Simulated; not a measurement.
Single-point calculation of V2CoO4 (part 1 of 2)

V2CoO4 (14 atoms in the cell), computed with DFT PBE+U, scalar-relativistic, plane waves, PAW, Ueff = 3.3 eV on Co d; Ueff = 3.25 eV on V d, spin-polarised.

Figures and captions count atoms from 1; the log counts them from 0 in places.

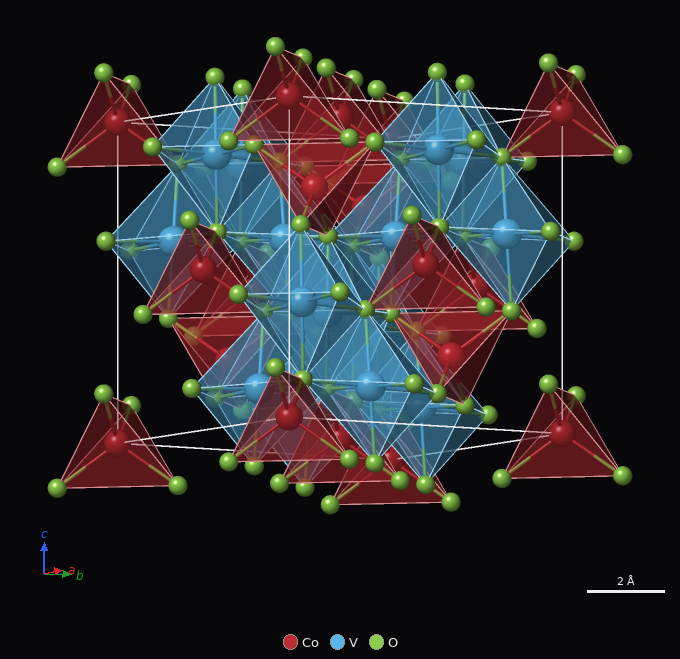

The structure (polyhedral view of the cell 4 times as large as that of the calculation, set on its symmetry axes, seen at an oblique angle; polyhedra are completed across the faces of the cell).

## Input file
```yaml
crystal:
  lattice:
    - [0.0, 4.2035, 4.2035]
    - [4.2035, 0.0, 4.2035]
    - [4.2035, 4.2035, 0.0]
  atoms:
    - { symbol: Co, position: [0.0, 0.0, 0.0], spin: 3.0 }
    - { symbol: Co, position: [0.25, 0.25, 0.25], spin: 3.0 }
    - { symbol: V, position: [0.625, 0.625, 0.625], spin: 2.0 }
    - { symbol: V, position: [0.125, 0.625, 0.625], spin: 2.0 }
    - { symbol: V, position: [0.625, 0.625, 0.125], spin: 2.0 }
    - { symbol: V, position: [0.625, 0.125, 0.625], spin: 2.0 }
    - { symbol: O, position: [0.8643, 0.8643, 0.8643] }
    - { symbol: O, position: [0.3857, 0.3857, 0.3857] }
    - { symbol: O, position: [0.8429, 0.3857, 0.3857] }
    - { symbol: O, position: [0.4071, 0.8643, 0.8643] }
    - { symbol: O, position: [0.8643, 0.8643, 0.4071] }
    - { symbol: O, position: [0.3857, 0.3857, 0.8429] }
    - { symbol: O, position: [0.3857, 0.8429, 0.3857] }
    - { symbol: O, position: [0.8643, 0.4071, 0.8643] }
basis:
  ecutwfc: 420
  ecutrho_ratio: 4
kpoints:
  mp_grid: { grid: [4, 4, 4] }
hamiltonian:
  xc: pbe
  hubbard:
    sites:
      - { species: Co, l: d, u_eff: 3.3 }
      - { species: V, l: d, u_eff: 3.25 }
scf:
  occupations: { method: gaussian, width: 0.05 }
  lower_state_search: "off"
output:
  forces: true
  stress: true
  eigenvalues: true
  populations: true
  hubbard: { sites: [{ species: Co, l: d }, { species: V, l: d }] }
magnetization:
  spin_polarized: true
checkpoint:
  read: start.run
  write: ck
  compress: false
  write_wavefunctions: false
  write_every: 100000
```

Hardware: 4 threads of Arm Neoverse V1, 24 GiB of memory available, shared host.

Launched with:
```bash
dft run input.yaml --threads 4 --pin off --max-ram 10240MiB --backend cpu --events-out ev --progress --plain --runs-dir out
```

## The program's output
```
checkpoint.read: the saved state is not known to keep all of this run's symmetry; the run is made under 4 of its 48 symmetry operations, on 24 k-points of its mesh in the place of 8
Co: projections on atomic orbitals take those of the free atom [Ne] 3s2 3p6 3d7 4s2, of charge +0.00 (hamiltonian.pseudopotentials.projection_atoms); the dataset's partial waves leave at most 1.4e-6 of an orbital's norm unspanned inside its sphere
V: projections on atomic orbitals take those of the free atom [Ne] 3s2 3p6 3d3 4s2, of charge +0.00 (hamiltonian.pseudopotentials.projection_atoms); the dataset's partial waves leave at most 5.8e-7 of an orbital's norm unspanned inside its sphere
O: projections on atomic orbitals take those of the free atom [He] 2s2 2p4, of charge +0.00 (hamiltonian.pseudopotentials.projection_atoms); the dataset's partial waves leave at most 1.9e-8 of an orbital's norm unspanned inside its sphere
Engine: dft, aarch64-unknown-linux-gnu
Pseudopotentials: kind: paw
Pseudopotential: Co, paw, valence charge 17, recommended cutoff 420 eV (normal), Co.paw
Pseudopotential: V, paw, valence charge 13, recommended cutoff 420 eV (normal), V.paw
Pseudopotential: O, paw, valence charge 6, recommended cutoff 420 eV (normal), O.paw
Functional definition: PBE
  parameter kappa = 0.804
  parameter beta = 0.06672455060314922
  exchange = pbe_x(kappa = kappa, mu = beta*pi^2/3)
  correlation = pbe_c(beta = beta)
Crystal: 14 atoms, lattice volume = 148.547 Å³
Basis set: ecut = 420 eV, 2891 PW (Γ), exchange–correlation on 80×80×80 points (8 copies of the dense FFT grid, shifted against one another)
Bands: 89, of which v1, the nominal top of the filled ones, is band 67 counted from 1 (66 counted from 0)
Symmetry: 4 space group operations
k-points: 24 of 64
Non-local potential: Co, projectors of the file, l = 0: 3, l = 1: 2, l = 2: 3, l = 3: 1
Non-local potential: V, projectors of the file, l = 0: 3, l = 1: 2, l = 2: 3, l = 3: 1
Non-local potential: O, projectors of the file, l = 0: 2, l = 1: 2, l = 2: 1
PAW form: soft (Blöchl's): semilocal exchange-correlation on the pseudo side does not see the compensation charge
PAW one-centre angular grid: Co, 590 points (default); XC on 64 Gauss nodes
PAW one-centre angular grid: V, 590 points (default); XC on 64 Gauss nodes
PAW one-centre angular grid: O, 110 points (default); XC on 64 Gauss nodes
Initial density: read from a saved state, or passed on in memory by an earlier SCF of this step, an earlier step, the calling program or the single point that the run made first
Stability of the state it starts from, as read at its close in the collinear treatment: could not be told (lowest Ritz value 0.077 of the free energy's curvature over one without interaction, by its minimisation under the symmetry group of the SCF that read it); nothing settles its magnetic order
Starting moments: Σ|m| = 14 μB on 6 of 14 sites; this step starts from the density that it was given
Initial wavefunctions: pseudopotential atomic-orbital guess
Functional: x = pbe(κ = 0.804, μ = 0.2195149727645171), c = pbe(β = 0.06672455060314922)
iter 1 solved again at ethr=5.67e-8 eV; its pass at ethr=3.10e-3 eV (dr2=7.60e-5 eV) is discarded
SCF iter   1: F=—  HF=-26436.907095 eV  |F-HF|=—  |Δ(HF+E_count)|=         —  Δρ=1.50e-5 (↑1.06e-5 ↓1.50e-5)  dr2=4.25e-7  dr2_m=5.98e-8  M=14.000 μB ∫|m|=14.066 μB  β_m=0.30  ethr=5.67e-8  ⟨swp⟩=3.8  Hψ=26450  notcnv=0
preconditioner: auto → Resta (q_TF=auto, 2.682 Å⁻¹)  ε∞=8.0  [insulator: Δε(μ)=1.513 eV  Ē_g=10.690 eV  σ=0.050 eV  W_gap=1.00  n_scr=58 (ndim 8)  ℏωp=28.3 eV  f_vac=0.031  D(μ)=0.00/eV (n_scr^D=0)  ε∞_Penn≈8.0]
spin=Collinear: Resta preconditioning applied to the charge; magnetization (m = ρ↑ − ρ↓) channel mixes plain (no charge-response kernel on spin).
SCF iter   2: F=—  HF=-26436.907095 eV  |F-HF|=—  |Δ(HF+E_count)|=  6.51e-10  Δρ=9.85e-6 (↑8.49e-6 ↓9.85e-6)  dr2=1.01e-7  dr2_m=4.34e-8  M=14.000 μB ∫|m|=14.066 μB  β_m=0.51  ethr=3.17e-10  ⟨swp⟩=2.0  Hψ=6206  notcnv=0
SCF iter   3: F=-26436.907096 eV  HF=-26436.907096 eV  |F-HF|=9.26e-9  |Δ(HF+E_count)|=   1.26e-7  Δρ=4.59e-6 (↑3.09e-6 ↓4.59e-6)  dr2=2.42e-8  dr2_m=1.19e-8  M=14.000 μB ∫|m|=14.066 μB  ethr=7.46e-11  ⟨swp⟩=5.3  Hψ=12213  notcnv=0
SCF 1 converged in 3 iterations: F = -26436.907096 eV  dr2 = 2.42e-8
  greatest PAW one-centre occupation: 1.003 electrons in one spin orbital (limit 2), on the Co atom at site 1 (counted from 0), in its partial waves of l = 1
WARN: this result may not be the lowest state: it starts from a saved state, and a run that led to that state saw a lower one. See that run's warnings
SCF converged after 3 iterations
Magnetization: 14.0000 μB (74.0000 up, 60.0000 down)
Absolute magnetization: 14.0662 μB (∫|ρ↑−ρ↓|, with the PAW one-centre terms)
Spin contamination: 0.0470 ħ² per cell (⟨S²⟩ above its minimum at these occupations)
Per-site moments (μB) at R_I (Å): [(2.4752741860942953, 0.8150898317074101), (2.4752741860942953, 0.8150898317074101), (1.5716118672685206, 0.8315229895236153), (1.5735257499172262, 0.8315229895236153), (1.5716118672685202, 0.8315229895236153), (1.5747381810714425, 0.8315229895236153), (0.031902404566921325, 0.8150898317074101), (0.03190240456692173, 0.8150898317074101), (0.04695031085096163, 0.8150898317074101), (0.046950310850961095, 0.8150898317074101), (0.03190240456692163, 0.8150898317074101), (0.03190240456692184, 0.8150898317074101), (0.04525680860261274, 0.8150898317074101), (0.045256808602612726, 0.8150898317074101)]
Free energy (F): -26436.907096 eV
Harris-Foulkes:  -26436.907096 eV  (|F-HF|=9.26e-9)
Internal energy: -26436.907096 eV  (E = F + TS)
E sigma→0 (E₀):  -26436.907096 eV
Fermi energy:    12.307686 eV
--- Per-component energies (eV) ---
  E_band       = -1528.538868
  E_kinetic    = 3633.168186
  E_local      = -14034.540863  (includes V_loc(G=0)·N_el)
  E_nonlocal   = 1135.631968
  E_hartree    = 5819.049382
  E_xc         = -1421.226058
  E_vxc        = -1812.962527  (∫ρ·V_xc dr)
  E_hubbard    = 8.078934  (on-site DFT+U / exact-exchange correction)
  E_vhub       = -29.158789  (the Hubbard potential's part of the band-sum identity)
  E_paw        = -8754.647108  (= ΣΔE_a)
  E_vpaw       = -2058.800472  (= ΣTr[D̂ρ^β])
  E_aug_tail   = 0.021286  (compensation charges beyond the density's cutoff)
  E_ewald      = -12822.442823
  E_smearing   = -0.000000  (= −TS)
  E_closure    = 0.000000  (closes the sum)
  Σ components = -26436.907096   (vs F -26436.907096, Δ=0.00e0)
--- Forces (eV/Å), atoms counted from 1 ---
  atom   1  Co    -0.02074378     0.02074378     0.03333356
  atom   2  Co     0.02074378    -0.02074378    -0.03333356
  atom   3  V      0.00000000     0.00000000    -0.00000000
  atom   4  V      0.00000000     0.00000000     0.00000000
  atom   5  V      0.00000000     0.00000000    -0.00000000
  atom   6  V      0.00000000     0.00000000     0.00000000
  atom   7  O      0.18944455     0.02819646     0.12259069
  atom   8  O     -0.18944455    -0.02819646    -0.12259069
  atom   9  O     -0.12754200     0.12754200     0.25596331
  atom  10  O      0.12754200    -0.12754200    -0.25596331
  atom  11  O     -0.02819646    -0.18944455     0.12259069
  atom  12  O      0.02819646     0.18944455    -0.12259069
  atom  13  O      0.21715055    -0.21715055     0.18311779
  atom  14  O     -0.21715055     0.21715055    -0.18311779
  max |Σ_I F_I| component: 2.78e-17 eV/Å
--- Stress (GPa, compression-positive) ---
       10.482519      -0.066860       0.369488
       -0.066860      10.482519      -0.369488
        0.369475      -0.369475      10.262307
  P = ⅓ Tr σ = 10.4091 GPa (104.091 kbar)
--- Band table (eV; the first three rows and the last of 48) ---
  k-point 0 ↑: bands = ["-85.3748", "-85.3745", "-53.5578", "-53.5284", "-53.4953", "-53.4852", "-48.6545", "-48.6539", "-48.6499", "-48.6492", "-48.6449", "-48.6441", "-27.7187", "-27.5939", "-27.5607", "-27.5235", "-27.4568", "-27.3674", "-27.3372", "-27.3142", "-27.2196", "-27.2141", "-27.1891", "-27.1214", "-8.0233", "-6.8934", "-6.8316", "-6.7684", "-6.7190", "-6.6434", "-6.5626", "-6.5268", "3.2279", "4.4924", "4.6801", "4.9472", "5.3199", "5.3466", "5.3824", "5.4208", "5.4945", "5.5097", "5.7848", "5.8093", "5.8277", "6.3679", "6.3688", "7.0664", "7.1994", "7.4124", "7.8618", "7.8856", "8.3127", "8.3175", "8.3270", "8.4577", "8.4946", "8.5272", "8.5876", "8.5895", "8.5966", "8.5990", "8.7165", "9.8286", "10.0361", "10.0647", "10.0813", "10.1025", "10.3006", "10.3861", "10.5891", "10.6435", "11.1277", "11.2968", "13.0928", "13.4762", "13.4890", "13.8254", "14.5288", "15.7167", "15.7719", "15.8012", "15.8518", "15.8712", "15.9053", "15.9668", "15.9901", "18.4470", "19.1242"]
```

Timing: the run behind this (14 atoms in its input, 3 SCF iterations) took 14 s of wall time on 4 threads of Arm Neoverse V1. The machine was shared with other jobs. The program was a development build.
